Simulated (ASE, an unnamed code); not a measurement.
# Convergence of a linear-scaling basis for twisted fluorographene monolayer on bilayer, 27.80° (156 atoms)

Wanted: errors and times of a linear-scaling basis for twisted fluorographene monolayer on bilayer, 27.80° (156 atoms). A setting counts as converged where the r.m.s. difference of forces stays under 1 % of the r.m.s. force.

Main program and level: unnamed code; Kohn-Sham DFT, PBE+D3(BJ), PAW (set soft_2), plane waves.

### 1. Set-up

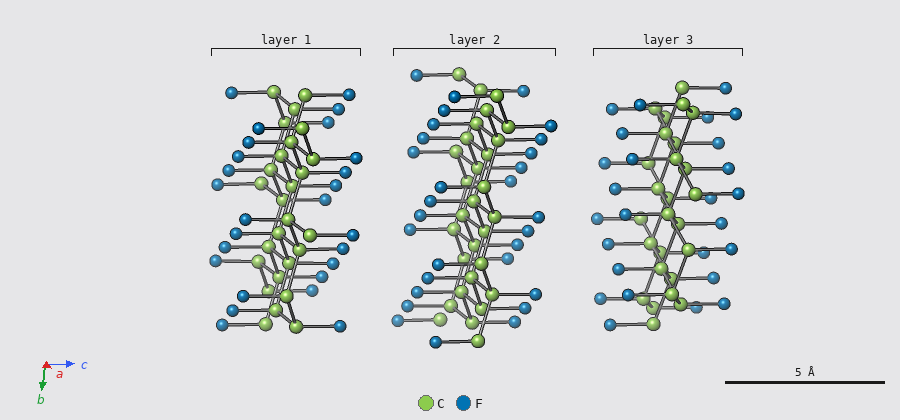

Start, viewed from the side, with the c axis across the page; carbon green, fluorine blue. Some periodic images of atoms are drawn too.

The cell holds 156 atoms: 78 C and 78 F. Its edges and angles: a = 9.374 Å, b = 9.374 Å, c = 31.440 Å, α = 90.0°, β = 90.0°, γ = 120.0°. It derives from CF (fluorographene). Fluorographene (a = 2.6 Å) under fluorographene (a = 2.6 Å), monolayer on bilayer, commensurate cell of 13 unit cells a layer, twist 27.80 deg; facing planes 2.85, 2.87 Å apart; 16 Å of vacuum; layers as built, displaced by a Gaussian of 0.01 Å. Regions: layer 1, 52 atoms (26 C and 26 F); layer 2, 52 atoms (26 C and 26 F); layer 3, 52 atoms (26 C and 26 F). Vacuum lies along c.

What the set-up can't give: Beside vacuum, support functions can miss their usual error bounds without a warning. Only the Γ point is sampled, in a cell whose shortest periodic width is 8 Å.

### 2. Plane-wave single point

This run is the reference for what follows, at a cutoff of 420 eV.

input.yaml

```yaml
crystal:
  lattice:
    - [9.3744, 0.0, 0.0]
    - [-4.6872, 8.11847, 0.0]
    - [0.0, 0.0, 31.44]
  atoms:
    - { symbol: C, position: [0.12941, 0.17959, 0.31377] }
    - { symbol: C, position: [0.17756, 0.04813, 0.29796] }
    - { symbol: F, position: [0.1291, 0.17866, 0.35747] }
    - { symbol: F, position: [0.17952, 0.04968, 0.25493] }
    - { symbol: C, position: [0.20441, 0.48658, 0.31464] }
    - { symbol: C, position: [0.25482, 0.35896, 0.29793] }
    - { symbol: F, position: [0.20419, 0.48725, 0.35743] }
    - { symbol: F, position: [0.25666, 0.35927, 0.25508] }
    - { symbol: C, position: [0.28115, 0.79389, 0.31377] }
    - { symbol: C, position: [0.33256, 0.66535, 0.29855] }
    - { symbol: F, position: [0.28215, 0.79424, 0.35698] }
    - { symbol: F, position: [0.3311, 0.66553, 0.25422] }
    - { symbol: C, position: [0.35923, 0.10301, 0.31343] }
    - { symbol: C, position: [0.40899, 0.97428, 0.2985] }
    - { symbol: F, position: [0.36045, 0.10436, 0.35757] }
    - { symbol: F, position: [0.40938, 0.97563, 0.25446] }
    - { symbol: C, position: [0.43573, 0.40976, 0.31383] }
    - { symbol: C, position: [0.48497, 0.28095, 0.29824] }
    - { symbol: F, position: [0.43547, 0.40889, 0.35775] }
    - { symbol: F, position: [0.48635, 0.28232, 0.25437] }
    - { symbol: C, position: [0.51065, 0.71668, 0.31351] }
    - { symbol: C, position: [0.56291, 0.59023, 0.2985] }
    - { symbol: F, position: [0.51399, 0.72026, 0.35786] }
    - { symbol: F, position: [0.56408, 0.59005, 0.25507] }
    - { symbol: C, position: [0.58931, 0.02601, 0.31343] }
    - { symbol: C, position: [0.64213, 0.89682, 0.29839] }
    - { symbol: F, position: [0.59035, 0.02548, 0.358] }
    - { symbol: F, position: [0.64044, 0.89698, 0.25462] }
    - { symbol: C, position: [0.66717, 0.33455, 0.31336] }
    - { symbol: C, position: [0.71692, 0.20518, 0.29786] }
    - { symbol: F, position: [0.66834, 0.33502, 0.35718] }
    - { symbol: F, position: [0.71834, 0.20441, 0.25452] }
    [... 118 atom lines left out ...]
    - { symbol: F, position: [0.97333, 0.40938, 0.74529] }
    - { symbol: F, position: [0.02504, 0.59138, 0.64213] }
    - { symbol: C, position: [0.90004, 0.64322, 0.70196] }
    - { symbol: C, position: [0.95144, 0.81948, 0.68662] }
    - { symbol: F, position: [0.89721, 0.64206, 0.74572] }
    - { symbol: F, position: [0.9498, 0.82097, 0.64236] }
kpoints:
  mp_grid: { grid: [1, 1, 1] }
hamiltonian:
  xc: pbe
  dispersion: d3bj
scf:
  occupations: { method: fixed }
output:
  forces: true
  populations: true
  dos:
    method: { smearing: { sigma: 0.08 } }
    de: 0.1
    projected:
      site_lists:
        C: [C]
        F: [F]
        layer_1: [0, 1, 2, 3, 4, 5, 6, 7, 8, 9, 10, 11, 12, 13, 14, 15, 16, 17, 18, 19, 20, 21, 22, 23, 24, 25, 26, 27, 28, 29, 30, 31, 32, 33, 34, 35, 36, 37, 38, 39, 40, 41, 42, 43, 44, 45, 46, 47, 48, 49, 50, 51]
        layer_2: [52, 53, 54, 55, 56, 57, 58, 59, 60, 61, 62, 63, 64, 65, 66, 67, 68, 69, 70, 71, 72, 73, 74, 75, 76, 77, 78, 79, 80, 81, 82, 83, 84, 85, 86, 87, 88, 89, 90, 91, 92, 93, 94, 95, 96, 97, 98, 99, 100, 101, 102, 103]
        layer_3: [104, 105, 106, 107, 108, 109, 110, 111, 112, 113, 114, 115, 116, 117, 118, 119, 120, 121, 122, 123, 124, 125, 126, 127, 128, 129, 130, 131, 132, 133, 134, 135, 136, 137, 138, 139, 140, 141, 142, 143, 144, 145, 146, 147, 148, 149, 150, 151, 152, 153, 154, 155]
  eigenvalues: true
  write_density: true
  write_potential: true
  volumetric_format: npy
```

On the command line:

```console
> dft run input.yaml --threads 8 --pin off --max-ram 15872MiB --backend cpu --events-out ev --progress --plain --runs-dir out
```

Numbers of over 12 decimals in the logs are rounded to 6 here.

The program printed:

```text
Engine: dft, x86_64-unknown-linux-gnu
Pseudopotentials: kind: paw
Pseudopotential: C, paw, valence charge 4, recommended cutoff 420 eV (normal), C.paw
Pseudopotential: F, paw, valence charge 7, recommended cutoff 420 eV (normal), F.paw
Functional definition: PBE
  parameter kappa = 0.804
  parameter beta = 0.066725
  exchange = pbe_x(kappa = kappa, mu = beta*pi^2/3)
  correlation = pbe_c(beta = beta)
Crystal: 156 atoms, lattice volume = 2392.766 Å³
Basis set: ecut = 420 eV, 46761 PW (Γ), exchange–correlation on 128×128×432 points (8 copies of the dense FFT grid, shifted against one another)
Bands: 585, of which v1, the nominal top of the filled ones, is band 429 counted from 1 (428 counted from 0)
Symmetry: 1 space group operations
Space group: P1 (ITA 1), of the structure as read, at distance tolerance 1.3e-4 Å
k-points: 1
Non-local potential: C, projectors of the file, l = 0: 2, l = 1: 2, l = 2: 1
Non-local potential: F, projectors of the file, l = 0: 2, l = 1: 2, l = 2: 1
PAW form: soft (Blöchl's): semilocal exchange-correlation on the pseudo side does not see the compensation charge
PAW one-centre angular grid: C, 110 points (default); XC on 64 Gauss nodes
PAW one-centre angular grid: F, 110 points (default); XC on 64 Gauss nodes
Initial density: superposition of atomic densities (neutral atoms: chi_scale 0, normalization atom), corrected by the library's trained network
Initial wavefunctions: pseudopotential atomic-orbital guess
Functional: x = pbe(κ = 0.804, μ = 0.219515), c = pbe(β = 0.066725)
SCF iter   1: F=—  HF=-82548.232929 eV  |F-HF|=—  |Δ(HF+E_count)|=         —  Δρ=7.00e-3  dr2=5.02e-1  ethr=1.77e-3  ⟨swp⟩=6.0  Hψ=2405  notcnv=0  defer=153
preconditioner: auto → Resta (q_TF=auto, 2.300 Å⁻¹)  ε∞=2.5  [insulator: Δε(μ)=3.017 eV  Ē_g=18.177 eV  n_scr=496 (ndim 8)  ℏωp=22.2 eV  f_vac=0.474  ε∞_Penn≈2.5  vacuum switching on, ρ_ref=2.4e-2 e/Å³]
SCF iter   2: F=—  HF=-82548.146631 eV  |F-HF|=—  |Δ(HF+E_count)|=   8.63e-2  Δρ=3.17e-3  dr2=1.22e-1  ethr=5.85e-5  ⟨swp⟩=2.0  Hψ=1104  notcnv=0  defer=154
SCF iter   3: F=—  HF=-82548.141655 eV  |F-HF|=—  |Δ(HF+E_count)|=   4.98e-3  Δρ=9.87e-4  dr2=2.09e-2  ethr=1.42e-5  ⟨swp⟩=3.0  Hψ=736  notcnv=0  defer=154
SCF iter   4: F=—  HF=-82548.139063 eV  |F-HF|=—  |Δ(HF+E_count)|=   2.59e-3  Δρ=2.86e-4  dr2=1.17e-3  ethr=2.43e-6  ⟨swp⟩=2.0  Hψ=864  notcnv=0  defer=154
SCF iter   5: F=—  HF=-82548.139343 eV  |F-HF|=—  |Δ(HF+E_count)|=   2.80e-4  Δρ=1.38e-4  dr2=2.84e-4  ethr=1.36e-7  ⟨swp⟩=2.0  Hψ=867  notcnv=0  defer=154
SCF iter   6: F=—  HF=-82548.139267 eV  |F-HF|=—  |Δ(HF+E_count)|=   7.55e-5  Δρ=2.62e-5  dr2=1.62e-5  ethr=3.31e-8  ⟨swp⟩=2.0  Hψ=867  notcnv=0  defer=153
SCF iter   7: F=—  HF=-82548.142997 eV  |F-HF|=—  |Δ(HF+E_count)|=   3.73e-3  Δρ=9.45e-6  dr2=1.16e-6  ethr=1.89e-9  ⟨swp⟩=2.0  Hψ=1013  notcnv=0  defer=153
SCF iter   8: F=—  HF=-82548.143000 eV  |F-HF|=—  |Δ(HF+E_count)|=   3.13e-6  Δρ=3.21e-6  dr2=1.61e-7  ethr=1.35e-10  ⟨swp⟩=2.0  Hψ=815  notcnv=0  defer=153
SCF iter   9: F=-82548.143000 eV  HF=-82548.143000 eV  |F-HF|=4.37e-11  |Δ(HF+E_count)|=   3.90e-8  Δρ=9.42e-7  dr2=1.43e-8  ethr=1.17e-11  ⟨swp⟩=26.0  Hψ=5897  notcnv=0
SCF 1 converged in 9 iterations: F = -82548.143000 eV  dr2 = 1.43e-8
  greatest PAW one-centre occupation: 0.934 electrons in one spin orbital (limit 2), on the F atom at site 10 (counted from 0), in its partial waves of l = 0
SCF converged after 9 iterations
Free energy (F): -82548.143000 eV
Harris-Foulkes:  -82548.143000 eV  (|F-HF|=4.37e-11)
Internal energy: -82548.143000 eV  (E = F + TS)
E sigma→0 (E₀):  -82548.143000 eV
Fermi energy:    -0.746365 eV
--- Per-component energies (eV) ---
  E_band       = -8949.042758
  E_kinetic    = 23054.786389
  E_local      = -915874.311482  (includes V_loc(G=0)·N_el)
  E_nonlocal   = 7779.601199
  E_hartree    = 447132.875791
  E_xc         = -9907.020612
  E_vxc        = -12542.585433  (∫ρ·V_xc dr)
  E_paw        = -23347.802602  (= ΣΔE_a)
  E_vpaw       = -5632.461419  (= ΣTr[D̂ρ^β])
  E_aug_tail   = 0.161350  (compensation charges beyond the density's cutoff)
  E_ewald      = 388626.331310
  E_disp       = -12.764343  (pairwise vdW)
  E_smearing   = -0.000000  (= −TS)
  E_closure    = -0.000000  (closes the sum)
  Σ components = -82548.143000   (vs F -82548.143000, Δ=0.00e0)
--- Forces (eV/Å), atoms counted from 1 ---
  atom   1  C     -0.52826791    -0.33643857     0.17446766
  atom   2  C      0.07309398     0.97746605     0.43230088
  atom   3  F      0.03719045     0.08954427    -0.09605865
  atom   4  F     -0.09012603    -0.05425602    -0.69901418
  atom   5  C     -0.13772448    -0.03150020    -1.04623903
  atom   6  C      0.64040375    -0.10152891     0.91406217
  atom   7  F      0.06405324    -0.05200808     0.74742010
  atom   8  F     -0.13370536     0.03239520    -0.72465114
  atom   9  C      0.32513334     0.40679153    -0.05456308
  atom  10  C     -0.34513118     0.20053736    -0.77600500
  atom  11  F     -0.07022943    -0.01758333     0.55248356
  atom  12  F      0.14097297    -0.05756518     0.65622747
  atom  13  C     -0.22453191    -0.44448122     0.83888878
  atom  14  C      0.46037150     0.03035677    -0.58509800
[...]
atom 155  F      0.07120595    -0.01770373    -0.18124975
  atom 156  F      0.10439066    -0.06692987     0.49935750
  max |Σ_I F_I| component: 3.43e-4 eV/Å
--- Band table (eV) ---
  k-point 0: bands = ["-26.3790", "-26.3519", "-26.3330", "-26.0120", [... 569 levels ...], "9.9506", "9.9761", "9.9930", "10.0045", "10.1236", "10.1531", "10.1614", "10.1658", "10.1928", "10.2184", "10.3031", "10.6175"]
--- Löwdin populations: 156 sites ---
  site symbol       q [e]
     0      C      3.7127
     1      C      3.7027
     2      F      7.2164
[...]
155      F      7.2250
  spilling = 0.006742 (of n_electrons = 858.000000)
```

Run time: 13 s. Hardware: 8 threads of AMD EPYC 9R45, shared host; peak memory 3.6 GiB.

In the SCF lines HF is the Harris–Foulkes energy and dr2 the Hartree energy of the density residual, in eV; the loop may stop once dr2 is under the threshold and the program's other checks hold. Hψ counts applications of the Hamiltonian.

Numbers from this run:

| Quantity | Value |
| --- | --- |
| free energy | -82548.1430 eV |
| free energy per atom | -529.1548 eV/atom |
| SCF cycles | 9 |
| r.m.s. force component | 0.4059 eV/Å |
| longest force | 1.688 eV/Å |
| Fermi energy | -0.7464 eV |
| gap (highest filled to lowest empty level) | 2.954 eV |
| potential in mid-vacuum, over the Fermi level | 7.678 eV |
| potential 4.5 Å over the upper face | 7.689 eV |
| potential 4.5 Å under the lower face | 7.667 eV |
| spilling of the projection | 0.006742 |

Length of the force by element:

```csv
element,coordination,atoms,mean length of the force (eV/Å),spread,least,most
C,all,78,0.822,0.313,0.213,1.69
F,all,78,0.415,0.207,0.0485,0.965
```

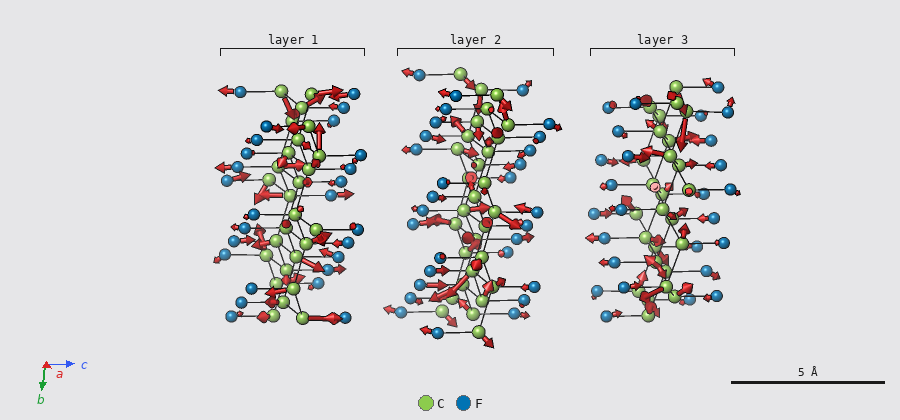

Forces as arrows; the longest in the cell is 1.69 eV/Å. Some periodic images of atoms are drawn too.

Löwdin charges by element (they lack the spilled electrons, 0.037 e an atom on average):

| element | coordination | atoms | mean charge (e) | spread | least | most |
| --- | --- | --- | --- | --- | --- | --- |
| C | all | 78 | 0.291 | 0.0033 | 0.284 | 0.300 |
| F | all | 78 | -0.217 | 0.0067 | -0.231 | -0.201 |

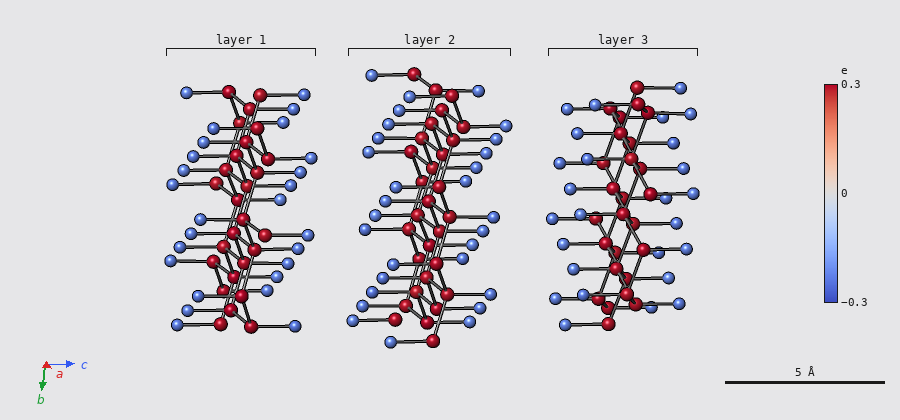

Atoms coloured by Löwdin charge. Some periodic images of atoms are drawn too.

By region:

```csv
region,atoms,mean length of the force (eV/Å)
layer 1,52,0.656
layer 2,52,0.594
layer 3,52,0.605
```

Density of states as counts of states in windows of 1 eV (from the Fermi level), total and the larger projections:

| from (eV) | to (eV) | total | F p | layer 1 | layer 3 | layer 2 | C p | C s |
| --- | --- | --- | --- | --- | --- | --- | --- | --- |
| -18 | -17 | 0.0 | 0.0 | 0.0 | 0.0 | 0.0 | 0.0 | 0.0 |
| -17 | -16 | 6.0 | 0.4 | 2.0 | 2.0 | 2.0 | 0.7 | 3.6 |
| -16 | -15 | 35.9 | 2.4 | 11.8 | 11.8 | 11.8 | 10.1 | 16.9 |
| -15 | -14 | 0.1 | 0.0 | 0.0 | 0.0 | 0.1 | 0.0 | 0.0 |
| -14 | -13 | 14.2 | 1.5 | 6.2 | 4.3 | 3.6 | 5.2 | 6.0 |
| -13 | -12 | 21.8 | 2.3 | 5.7 | 7.6 | 8.3 | 8.0 | 9.3 |
| -12 | -11 | 36.0 | 5.1 | 11.9 | 11.9 | 11.9 | 20.1 | 9.0 |
| -11 | -10 | 0.0 | 0.0 | 0.0 | 0.0 | 0.0 | 0.0 | 0.0 |
| -10 | -9 | 5.4 | 3.5 | 1.9 | 1.8 | 1.6 | 0.7 | 0.3 |
| -9 | -8 | 56.0 | 31.1 | 19.5 | 18.3 | 17.6 | 13.7 | 5.6 |
| -8 | -7 | 91.8 | 39.4 | 29.3 | 30.5 | 31.1 | 45.4 | 2.3 |
| -7 | -6 | 72.4 | 47.0 | 23.9 | 24.1 | 24.0 | 22.4 | 0.5 |
| -6 | -5 | 38.4 | 16.4 | 12.7 | 12.6 | 12.9 | 21.1 | 0.6 |
| -5 | -4 | 82.0 | 69.8 | 27.1 | 27.3 | 27.1 | 9.0 | 2.3 |
| -4 | -3 | 121.6 | 111.6 | 40.3 | 40.2 | 40.3 | 6.4 | 2.6 |
| -3 | -2 | 72.1 | 55.7 | 23.9 | 23.8 | 23.7 | 12.9 | 2.8 |
| -2 | -1 | 36.4 | 23.2 | 12.0 | 12.0 | 12.2 | 12.7 | 0.3 |
| -1 | 0 | 10.5 | 4.4 | 3.8 | 3.6 | 3.1 | 6.1 | 0.0 |
| 0 | 1 | 1.5 | 0.6 | 0.2 | 0.4 | 0.9 | 0.9 | 0.0 |
| 1 | 2 | 0.0 | 0.0 | 0.0 | 0.0 | 0.0 | 0.0 | 0.0 |
| 2 | 3 | 1.9 | 0.4 | 0.7 | 0.4 | 0.7 | 1.2 | 0.0 |
| 3 | 4 | 4.1 | 0.9 | 1.2 | 1.5 | 1.3 | 2.5 | 0.1 |
| 4 | 5 | 8.6 | 2.0 | 3.9 | 2.2 | 2.2 | 5.6 | 0.2 |

The curve was stored every 0.10 eV, coarse against its broadening of 0.08 eV, so these counts are rough.

With fixed occupations the program's Fermi level is the highest filled level; weight inside the gap is the broadening of levels at its edges.

Between -26 and -18 eV lie 156 more states.

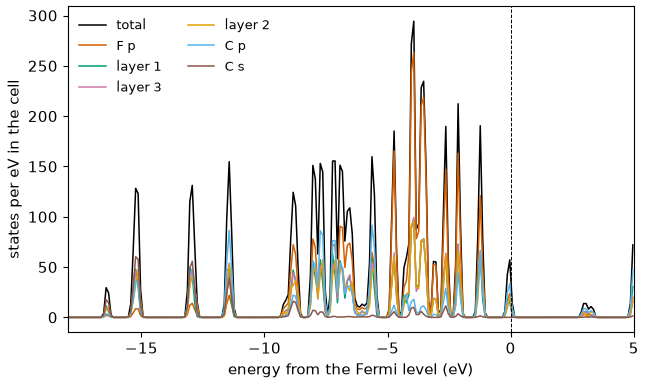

Total and projected density of states, with the broadening of the input.

The levels nearest the highest filled one (over half full), pooled over k-points and spins:

| level less the highest filled one (eV) | occupation |
| --- | --- |
| -0.133 | 2 |
| -0.0903 | 2 |
| -0.0741 | 2 |
| -0.0566 | 2 |
| -0.0369 | 2 |
| 0 | 2 |
| 2.95 | 0 |
| 3.10 | 0 |
| 3.31 | 0 |
| 4.94 | 0 |
| 4.97 | 0 |
| 4.99 | 0 |

Planar average of the electrostatic potential energy along the normal, with the Fermi level as zero, after a running mean with a triangular window 4 Å wide at its base:

```csv
height (Å),potential energy (eV)
0.0,7.68
1.3,7.67
2.5,7.67
3.8,7.67
4.9,7.66
6.3,6.77
7.6,1.50
8.7,-6.37
10.0,-8.66
11.2,-1.77
12.5,4.24
13.8,0.34
15.0,-7.23
16.3,-7.90
17.5,-0.59
18.8,4.31
20.1,-0.76
21.3,-8.03
22.6,-7.12
23.7,0.53
25.0,6.46
26.3,7.69
27.5,7.69
28.8,7.69
30.0,7.68
31.3,7.68
```

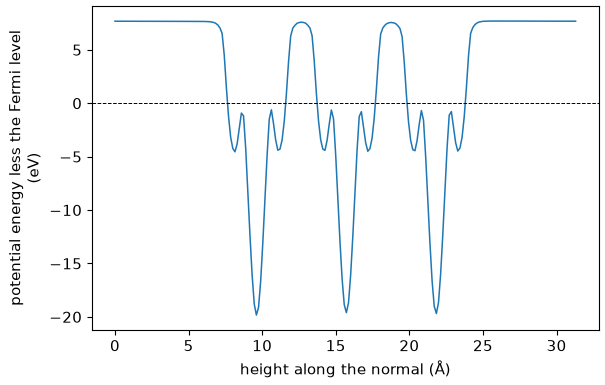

Planar average of the electrostatic potential energy; the dashed line is the Fermi level.

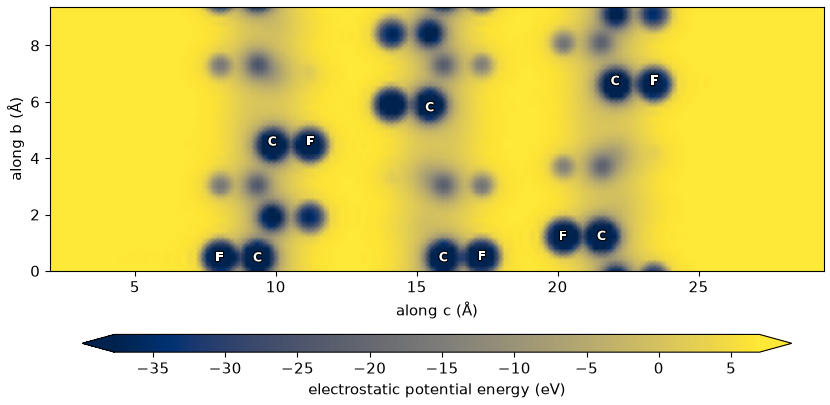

Electrostatic potential energy in the cb plane at fractional x = 0.180, with atoms of C and F within 0.2 Å of it. With pseudopotentials it is smooth inside the atoms' cores, unlike the true potential. The far vacuum is left out of the map.

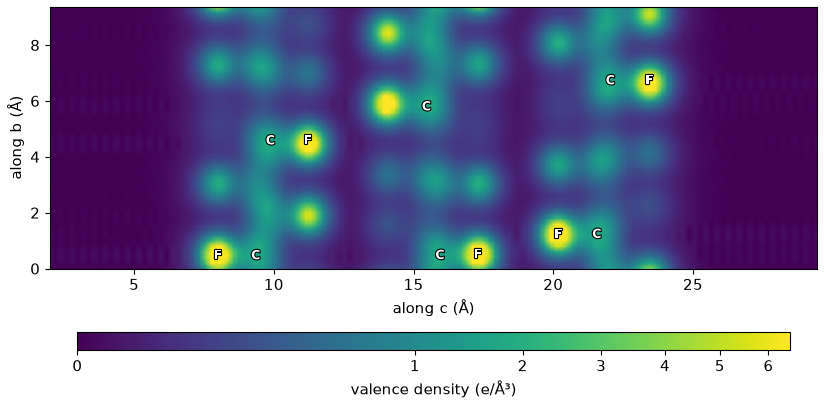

Valence density in the cb plane at fractional x = 0.180, with atoms of C and F within 0.2 Å of it. It is the smooth field of the valence electrons, not physical close to the nuclei. The colour scale is stretched toward low values. The far vacuum is left out of the map.

Mean Löwdin charges: C +0.29, F -0.22 e (they miss 0.67 % of the electrons, so they add up to more than the cell's charge). Charges this small depend on the projection, at times even in sign. The largest share in the top eV of filled states is C p (58 % of the projected weight), and in the lowest eV of empty states C p (64 % of the projected weight). The potential stands 7.69 eV above the highest filled level over the upper face and 7.67 eV under the lower one, a reading of the ionisation potential at this level on the run's k-points, but a rough one: there is no dipole correction, and the values are taken inside the vacuum, not at the faces.

(Part 1 of 2 ends here.)

[Logs are printed without paths, hosts, clocks, repeated set-up lines and the standing remarks that a program may print on its own settings, such as how far it seeks lower states.]

[Hosts, paths, dates, database ids (printed as entryN), source tags and the programs' standing remarks are cut or masked in the printed files.]
